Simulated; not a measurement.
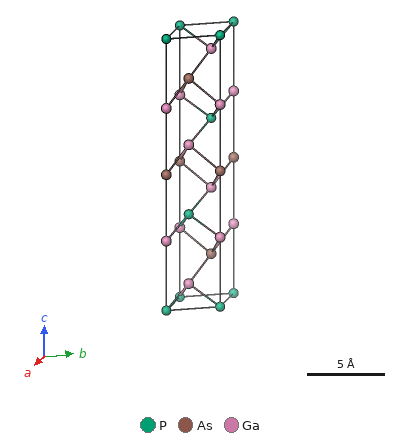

The input geometry (ball-and-stick view of the cell 3 times as large as that of the calculation, set on its symmetry axes, seen slightly off an axis). Near neighbours in the crystal (not all of them lie inside the picture): P has 6 Ga at 2.55 Å; As has 6 Ga at 2.67 Å; Ga has 3 As at 2.67 Å and 3 P at 2.55 Å.

Ga2AsP: Wannier-function calculation

Ga2AsP (4 atoms in the cell), computed with maximally localised Wannier functions of PBE bands, plane waves, PAW, no spin polarisation.

The structure was built on a prototype by a generator; it need not be a known phase. The geometry comes from this level: r2SCAN. It belongs to a series of runs on one base structure; here: anion s p.

**What the program printed**
```
basis.fft_grid_basis auto: the FFT boxes are laid along the combinations [[1, -1, 0], [0, 1, 0], [0, -1, 1]] of the cell's own vectors, 3.667, 6.478 and 3.667 Å long. The dense box has 25×45×25 points. Along the cell's own vectors, as sized, it would have 45×45×45, 3.24 times as many. Of the 12 symmetry operations that the crystal satisfies within crystal.symmetry.tolerance (time reversal apart; of a slab, those that keep its plane) the dense box along the cell's own vectors carries 12, and the one as laid loses 8 of those. basis.fft_grid_basis: typed keeps the cell's own vectors: state it where this run's energies or levels are differenced outside the engine with another run's, or held beside a run that keeps those vectors. Those combinations have planes normal to reciprocal vector 3, as the cell's own vectors have. Each planar average written beside output.write_density, output.write_potential has a row for each plane of the box: 25. The volumetric files lie along those combinations, not along the cell's own vectors: a cube or XSF file states them, and fields.json those of NumPy files.
scf.n_extra_bands = 6 over 23 filled bands (N_el = 46.0): the run solves 29 bands
Engine: dft, x86_64-unknown-linux-gnu
Pseudopotentials: kind: paw
Pseudopotential: P, paw, valence charge 5, recommended cutoff 420 eV (normal), P.paw
Pseudopotential: As, paw, valence charge 15, recommended cutoff 420 eV (normal), As.paw
Pseudopotential: Ga, paw, valence charge 13, recommended cutoff 420 eV (normal), Ga.paw
Functional definition: PBE
  parameter kappa = 0.804
  parameter beta = 0.06672455060314922
  exchange = pbe_x(kappa = kappa, mu = beta*pi^2/3)
  correlation = pbe_c(beta = beta)
Crystal: 4 atoms, lattice volume = 71.303 Å³
Basis set: ecut = 420 eV, 1413 PW (Γ), FFT grids on a1−a2, a2, −a2+a3
Bands: 29, of which v1, the nominal top of the filled ones, is band 23 counted from 1 (22 counted from 0)
Symmetry: 12 space group operations
Space group: R-3m (ITA 166), of the structure as read, at distance tolerance 4.1e-5 Å
k-points: 32 of 216
Non-local potential: P, projectors of the file, l = 0: 2, l = 1: 2, l = 2: 2
Non-local potential: As, projectors of the file, l = 0: 2, l = 1: 2, l = 2: 3, l = 3: 1
Non-local potential: Ga, projectors of the file, l = 0: 2, l = 1: 2, l = 2: 3, l = 3: 1
PAW form: soft (Blöchl's): semilocal exchange-correlation on the pseudo side does not see the compensation charge
PAW one-centre angular grid: P, 110 points (default); XC on 64 Gauss nodes
PAW one-centre angular grid: As, 590 points (default); XC on 64 Gauss nodes
PAW one-centre angular grid: Ga, 590 points (default); XC on 64 Gauss nodes
Initial density: superposition of atomic densities (neutral atoms: chi_scale 0, normalization atom), corrected by the library's trained network
Initial wavefunctions: pseudopotential atomic-orbital guess
Functional: x = pbe(κ = 0.804, μ = 0.2195149727645171), c = pbe(β = 0.06672455060314922)
SCF iter   1: F=—  HF=-13177.987558 eV  |F-HF|=—  |Δ(HF+E_count)|=         —  Δρ=3.76e-3  dr2=3.39e-2  ethr=1.77e-3  ⟨swp⟩=6.4  Hψ=4155  notcnv=0  defer=1
preconditioner: auto → Kerker (q_TF=auto, 2.536 Å⁻¹)  [metal: Δε(μ)=0.022 eV  Ē_g=14.589 eV  σ=0.020 eV  W_gap=0.26  n_scr=22 (ndim 8)  ℏωp=26.4 eV  f_vac=0.000  D(μ)=3.52/eV (n_scr^D=28)]
SCF iter   2: F=—  HF=-13177.982043 eV  |F-HF|=—  |Δ(HF+E_count)|=   5.51e-3  Δρ=2.38e-3  dr2=1.03e-2  ethr=7.37e-5  ⟨swp⟩=2.0  Hψ=1343  notcnv=0  defer=43
SCF iter   3: F=—  HF=-13177.981114 eV  |F-HF|=—  |Δ(HF+E_count)|=   9.29e-4  Δρ=1.32e-3  dr2=1.74e-3  ethr=2.23e-5  ⟨swp⟩=2.0  Hψ=1608  notcnv=0  defer=44
SCF iter   4: F=—  HF=-13177.979973 eV  |F-HF|=—  |Δ(HF+E_count)|=   1.14e-3  Δρ=5.10e-4  dr2=2.86e-4  ethr=3.78e-6  ⟨swp⟩=2.0  Hψ=1605  notcnv=0  defer=44
SCF iter   5: F=—  HF=-13177.979919 eV  |F-HF|=—  |Δ(HF+E_count)|=   5.43e-5  Δρ=1.79e-4  dr2=4.54e-5  ethr=6.21e-7  ⟨swp⟩=2.2  Hψ=1461  notcnv=0  defer=44
SCF iter   6: F=—  HF=-13177.979911 eV  |F-HF|=—  |Δ(HF+E_count)|=   7.28e-6  Δρ=6.87e-5  dr2=3.53e-6  ethr=9.87e-8  ⟨swp⟩=2.8  Hψ=1541  notcnv=0  defer=44
SCF iter   7: F=—  HF=-13177.979911 eV  |F-HF|=—  |Δ(HF+E_count)|=   2.18e-7  Δρ=2.25e-5  dr2=4.69e-7  ethr=7.68e-9  ⟨swp⟩=2.0  Hψ=1611  notcnv=0  defer=44
SCF iter   8: F=-13177.979911 eV  HF=-13177.979911 eV  |F-HF|=1.56e-8  |Δ(HF+E_count)|=   2.59e-7  Δρ=8.77e-6  dr2=4.60e-8  ethr=2.17e-10  ⟨swp⟩=8.7  Hψ=3834  notcnv=0
SCF 1 converged in 8 iterations: F = -13177.979911 eV  dr2 = 4.60e-8
  greatest PAW one-centre occupation: 0.999 electrons in one spin orbital (limit 2), on the As atom at site 1 (counted from 0), in its partial waves of l = 2
```

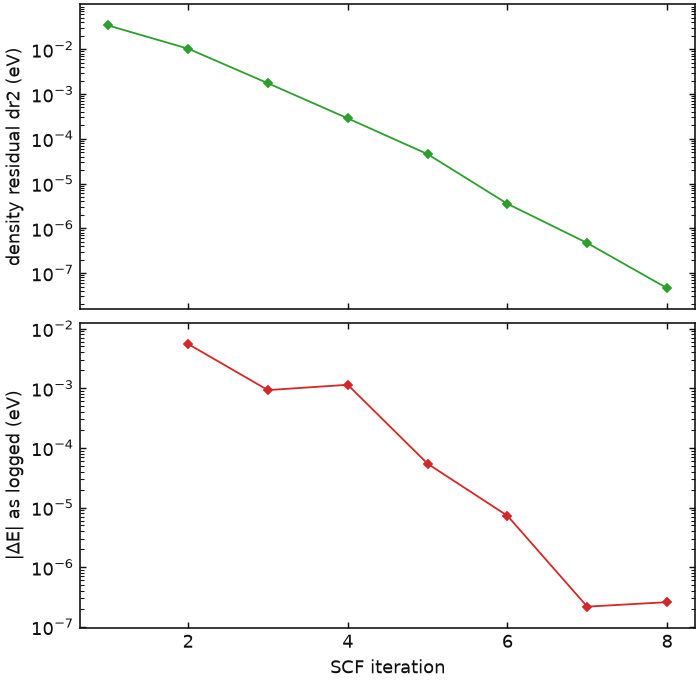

Convergence of the self-consistent field: density residual dr2 and size of the energy change against the SCF iteration. The residual falls at every step.

```
NSCF: frozen V_eff on 73 k-points
NSCF: frozen V_eff on 68 k-points
the Wannier pass solved 68 of the 512 points of its mesh, and has the states at the others by symmetry: states obtained by the crystal's operations at points that were solved too leave a residual of 2.85e-13 eV (read by the count's bands and the next), within 8.33e-6 eV
NSCF: frozen V_eff on 68 k-points
the Wannier pass solved 68 of the 512 points of its mesh, and has the states at the others by symmetry: states obtained by the crystal's operations at points that were solved too leave a residual of 2.19e-13 eV (read by the count's bands and the next), within 8.33e-6 eV
SCF converged after 8 iterations
Free energy (F): -13177.979911 eV
Harris-Foulkes:  -13177.979911 eV  (|F-HF|=1.56e-8)
Internal energy: -13177.975851 eV  (E = F + TS)
E sigma→0 (E₀):  -13177.977881 eV
Entropy (-TS):   -0.004060 eV (-1.015 meV/atom)
Fermi energy:    10.187803 eV
--- Per-component energies (eV) ---
  E_band       = -263.883263
  E_kinetic    = 404.484676
  E_local      = -5514.342300  (includes V_loc(G=0)·N_el)
  E_nonlocal   = 212.300902
  E_hartree    = 2743.482394
  E_xc         = -279.292455
  E_vxc        = -256.574218  (∫ρ·V_xc dr)
  E_paw        = -6381.421057  (= ΣΔE_a)
  E_vpaw       = -596.725558  (= ΣTr[D̂ρ^β])
  E_aug_tail   = -0.000245  (compensation charges beyond the density's cutoff)
  E_ewald      = -4363.187767
  E_smearing   = -0.004060  (= −TS)
  E_closure    = 0.000000  (closes the sum)
  Σ components = -13177.979911   (vs F -13177.979911, Δ=0.00e0)
--- Band table (eV; the first three rows and the last of 32) ---
  k-point 0: bands = ["-25.2311", "-25.2311", "-25.1982", "-25.1982", "-25.1836", "-4.5798", "-4.5798", "-4.5414", "-4.5414", "-4.5317", "-4.5211", "-4.5211", "-4.5211", "-4.4783", "-4.4783", "-3.1819", "-0.6690", "2.2658", "10.0185", "10.0185", "10.0335", "10.8124", "10.8124", "11.0749", "13.2902", "13.2902", "13.2948", "15.2626", "17.2176"]
  k-point 1: bands = ["-25.2311", "-25.2301", "-25.1986", "-25.1983", "-25.1831", "-4.6146", "-4.5696", "-4.5588", "-4.5408", "-4.5270", "-4.5189", "-4.5130", "-4.5111", "-4.4907", "-4.4775", "-2.8045", "-0.3783", "2.7040", "7.6636", "8.1179", "9.4036", "9.8476", "10.1149", "11.7982", "13.2044", "14.5634", "15.0606", "15.3911", "16.3888"]
  k-point 2: bands = ["-25.2312", "-25.2281", "-25.1994", "-25.1985", "-25.1820", "-4.6698", "-4.6106", "-4.5569", "-4.5396", "-4.5341", "-4.5183", "-4.4973", "-4.4891", "-4.4870", "-4.4720", "-1.7016", "0.2305", "3.6067", "5.1819", "5.6188", "8.5733", "9.1142", "9.2405", "10.6061", "11.2755", "15.3988", "16.1347", "16.2579", "16.8602"]
  k-point 31: bands = ["-25.2311", "-25.2311", "-25.1982", "-25.1982", "-25.1836", "-4.5656", "-4.5656", "-4.5541", "-4.5541", "-4.5300", "-4.5196", "-4.5110", "-4.5110", "-4.4899", "-4.4899", "-2.3890", "-2.2458", "5.3953", "5.6103", "9.9720", "9.9720", "10.6572", "10.6572", "13.1694", "13.5956", "14.6092", "14.6092", "15.5560", "15.5560"]
Wannier search: line search 1 of at most 3000: gauge-dependent spread (as the search counts it) 6.8623911 Å², largest recent change 1.2e0 Å² and fall left 3.3e-3 Å² against conv_tol 1.0e-8 Å², 0 stops escaped
Wannier search: line search 100 of at most 3000: gauge-dependent spread (as the search counts it) 4.1863959 Å², largest recent change 6.7e-9 Å² and fall left 3.9e-10 Å² against conv_tol 1.0e-8 Å², 1 stop escaped
```

**File rho_z.tsv**
```
# z_ang	rho[e/angstrom^3]
# format = dft-planar-average/11
# lattice	1.833632859	1.058648425	6.121957591
# lattice	-1.833632859	1.058648425	6.121957591
# lattice	0.000000000	-2.117296849	6.121957591
# sites	4
# site	15	1.833632859	1.058648425	6.121957591
# site	33	0.000000000	0.000000000	9.182936386
# site	31	0.000000000	0.000000000	4.694950894
# site	31	0.000000000	0.000000000	13.670921878
0.000000	2.620057e-1
0.259110	2.707399e-1
0.518220	3.032300e-1
0.777331	3.825953e-1
1.036441	5.409052e-1
1.295551	7.642621e-1
1.554661	9.358928e-1
1.813771	9.278877e-1
2.072882	7.785169e-1
2.331992	6.595941e-1
2.591102	6.772464e-1
2.850212	7.942620e-1
3.109322	8.980804e-1
3.368433	8.980804e-1
3.627543	7.942620e-1
3.886653	6.772464e-1
4.145763	6.595941e-1
4.404873	7.785169e-1
4.663984	9.278877e-1
4.923094	9.358928e-1
5.182204	7.642621e-1
5.441314	5.409052e-1
5.700424	3.825953e-1
5.959535	3.032300e-1
6.218645	2.707399e-1
```

**File v_z.tsv**
```
# z_ang	v_es[eV]	v_tot[eV]
# format = dft-planar-average/11
# xc	pbe
# density_cutoff_ev	1680
# datasets	P=:simpson_from_first_knot:soft	As=:simpson_from_first_knot:soft	Ga=:simpson_from_first_knot:soft
# lattice	1.833632859	1.058648425	6.121957591
# lattice	-1.833632859	1.058648425	6.121957591
# lattice	0.000000000	-2.117296849	6.121957591
# sites	4
# site	15	1.833632859	1.058648425	6.121957591
# site	33	0.000000000	0.000000000	9.182936386
# site	31	0.000000000	0.000000000	4.694950894
# site	31	0.000000000	0.000000000	13.670921878
0.000000	4.219438e0	-6.013174e0
0.259110	4.297524e0	-5.953214e0
0.518220	4.539061e0	-5.766923e0
0.777331	4.969976e0	-5.421068e0
1.036441	5.520999e0	-4.969932e0
1.295551	5.967335e0	-4.621179e0
1.554661	6.161535e0	-4.496687e0
1.813771	6.184265e0	-4.503196e0
2.072882	6.247520e0	-4.444434e0
2.331992	6.484715e0	-4.192819e0
2.591102	6.856603e0	-3.770619e0
2.850212	7.222567e0	-3.329746e0
3.109322	7.431848e0	-3.067336e0
3.368433	7.431848e0	-3.067336e0
3.627543	7.222567e0	-3.329746e0
3.886653	6.856603e0	-3.770619e0
4.145763	6.484715e0	-4.192819e0
4.404873	6.247520e0	-4.444434e0
4.663984	6.184265e0	-4.503196e0
4.923094	6.161535e0	-4.496687e0
5.182204	5.967335e0	-4.621179e0
5.441314	5.520999e0	-4.969932e0
5.700424	4.969976e0	-5.421068e0
5.959535	4.539061e0	-5.766923e0
6.218645	4.297524e0	-5.953214e0
```

**File wannier.spreads.toml**
```
omega_i_ang2 = 22.170372738982223
omega_d_ang2 = 0.0110195964394552
omega_od_ang2 = 4.175376302106077
omega_total_ang2 = 26.356768637527757
least_projectability = 0.5680787933531012
b_vectors_match_mmn = true
n_iter = 100
converged = true
rejected_fitted_steps = 1

[[wannier]]
r = [1.3209670310967172, 1.3546381572901773, 6.324814568941633]
spread = 2.998027277089257

[[wannier]]
r = [2.346293530048047, 1.3546364893252285, 6.324830076326347]
spread = 2.9980339284621564

[[wannier]]
r = [1.833628611494822, 0.46667839078294493, 6.32483336259833]
spread = 2.9980354897174806

[[wannier]]
r = [-0.4974666421075245, 0.2872191134813404, 9.391023778629384]
spread = 3.409577619201187

[[wannier]]
r = [-0.000003736113661552532, -0.5744298410763827, 9.391014074590789]
spread = 3.409582805621227

[[wannier]]
r = [0.49747436064325157, 0.2872074927530023, 9.391015080075212]
spread = 3.4095846046301403

[[wannier]]
r = [1.8336423971870415, 1.0586405678097073, 5.515123777748097]
spread = 3.4605855700297425

[[wannier]]
r = [-0.000004053661024048278, 0.000003277734949531021, 8.562662432654752]
spread = 3.6733413427745063

[[curvature_check]]
after_line_search = 12
omega_tilde_before_ang2 = 6.845245132150643
krylov_steps = 66
lowest_ritz_value_ang2 = -3.707674253990042
residual_ang2 = 7.551990600829468e-17
settled = true
first_negative_step = 3
curvature_along_ang2 = -3.5376118746269634
angle_rad = 1.112164668263655
omega_tilde_after_ang2 = 4.652889352348587
outcome = "escaped"

[[curvature_check]]
after_line_search = 100
omega_tilde_before_ang2 = 4.186395898545532
krylov_steps = 42
lowest_ritz_value_ang2 = 0.0063207304102158865
residual_ang2 = 4.2683401952336626e-11
settled = true
outcome = "no-negative-curvature"
```

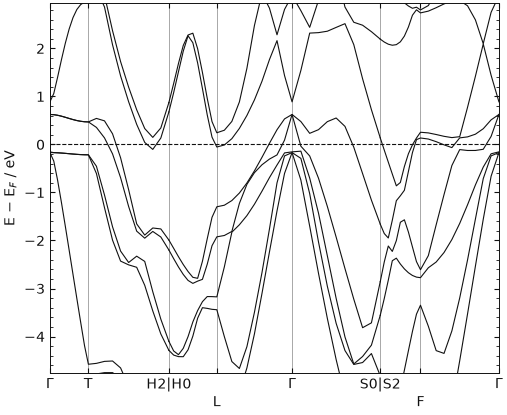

Band structure along Γ–T–H2|H0–L–Γ–S0|S2–F–Γ, with energies from the Fermi level. Bands cross the Fermi level: a metal at this level of theory.

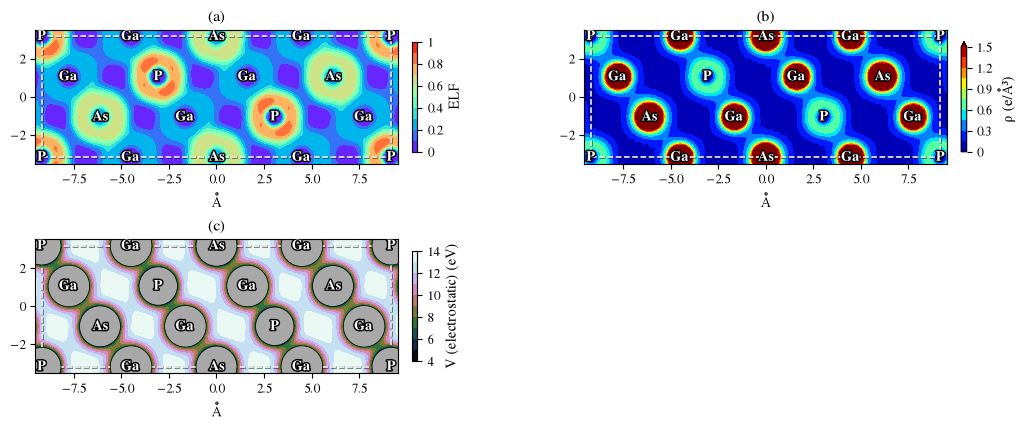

(a) electron localisation function; (b) valence electron density; (c) electrostatic potential (local pseudopotential plus Hartree) felt by an electron on the (110) plane of the conventional cell. Grey discs, where drawn, cover atomic cores. The section cuts through P, As and Ga sites. Ga–P (2.55 Å): the density is about 0.37 e/Å³ at the midpoint; the ELF is about 0.65 at the midpoint. Ga–As (2.67 Å): the density is about 0.32 e/Å³ at the midpoint; the ELF is about 0.60 at the midpoint. Away from the nuclei the density in this plane falls to 0.04 e/Å³ at its lowest. Outside the cores the potential energy rises away from the atoms and is highest about 2.2 Å from the nearest atoms; outside the discs it spans about 10 eV, and its zero is arbitrary. In a PAW calculation such maps are meaningful between the atoms, not at the nuclei.

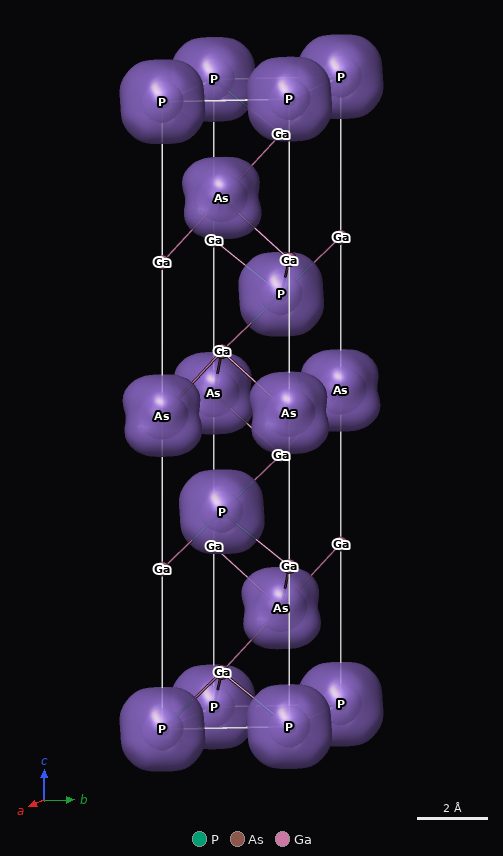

Isosurface of the ELF at 0.6 (purple), seen slightly off an axis. Core shells and regions of very low density are left out. Sticks mark near contacts. The outline is the cell set on symmetry axes. Values along the shortest contacts: Ga–P (2.55 Å): the ELF is about 0.65 at the midpoint. Ga–As (2.67 Å): the ELF is about 0.60 at the midpoint.

This output came from the following input.

**Input file**
```yaml
crystal:
  lattice:
    - [1.8336328587, 1.0586484246, 6.1219575908]
    - [-1.8336328587, 1.0586484246, 6.1219575908]
    - [0.0, -2.1172968491, 6.1219575908]
  atoms:
    - { symbol: P, position: [1.0, 0.0, 0.0] }
    - { symbol: As, position: [0.5, 0.5, 0.5] }
    - { symbol: Ga, position: [0.2556345104, 0.2556345104, 0.2556345104] }
    - { symbol: Ga, position: [0.7443654896, 0.7443654896, 0.7443654896] }
kpoints:
  mp_grid: { grid: [6, 6, 6] }
  band_path:
    path:
      - [[0.0, 0.0, 0.0], [0.5, 0.5, 0.5], [0.8133976274134, 0.1866023725866, 0.5]]
      - [[0.5, -0.1866023725866, 0.1866023725866], [0.5, 3.542800767583e-17, -3.525098524558e-17], [0.0, 0.0, 0.0], [0.3433011862933, -0.3433011862933, -2.704336232648e-17]]
      - [[0.6566988137067, 1.770224302564e-19, 0.3433011862933], [0.5, 5.426374708322e-17, 0.5], [0.0, 0.0, 0.0]]
    npoints: 10
hamiltonian:
  xc: pbe
scf:
  occupations: { method: fermi_dirac, width: 0.02 }
  n_extra_bands: 6
output:
  forces: false
  stress: false
  eigenvalues: true
  wannier:
    kmesh: [8, 8, 8]
    projections:
      - { species: P, l: s, shell: 3 }
      - { species: P, l: p, shell: 3 }
      - { species: As, l: s, shell: 4 }
      - { species: As, l: p, shell: 4 }
    minimise: true
    write_hr: true
    conv_tol: 1.0e-08
    max_iter: 3000
  write_density: true
  write_potential: true
  elf: true
  volumetric_format: npy
```

**File wannier.win**
```
! dft wannier90 interface
! projections by site (counted from 0) and shell: 0 3S, 0 3P, 1 4S, 1 4P
! states of the run's bands (counted from 1): 16-17, combinations of 18-24
! their least projectability: 0.5681
num_bands = 8
num_wann  = 8
num_iter  = 2000
conv_tol = 1e-8
conv_window = 5
guiding_centres = true
write_hr = true

begin unit_cell_cart
Ang
       1.8336328587011073       1.0586484245826944        6.121957590797118
      -1.8336328587011073       1.0586484245826944        6.121957590797118
                      0.0       -2.117296849115388        6.121957590805764
end unit_cell_cart

begin atoms_frac
P                        1.0                      0.0                      0.0
As                       0.5                      0.5                      0.5
Ga              0.2556345104             0.2556345104             0.2556345104
Ga              0.7443654896             0.7443654896             0.7443654896
end atoms_frac

mp_grid = 8 8 8
```

Command:
```bash
dft run input.yaml --threads 4 --pin off --max-ram 3686MiB --backend cpu --events-out ev --progress --plain --runs-dir out
```

**Summary**

```json
{"quantity": "outcome", "value": "converged"}
{"quantity": "space group (tolerance 0.01 Å)", "value": "R-3m (166)"}
{"quantity": "electrons treated", "value": "46"}
{"quantity": "free energy", "value": "−13177.9799 eV"}
{"quantity": "total spread of the Wannier functions", "value": "26.357 Å²"}
{"quantity": "Fermi energy", "value": "10.188 eV"}
{"quantity": "band gap", "value": "none (metallic)"}
{"quantity": "hardware", "value": "4 threads of AMD EPYC (Zen 5), 32 GiB of memory available, shared host"}
{"quantity": "wall time", "value": "3.9 s (CPU time 14 s)"}
{"quantity": "peak memory", "value": "0.83 GiB"}
```
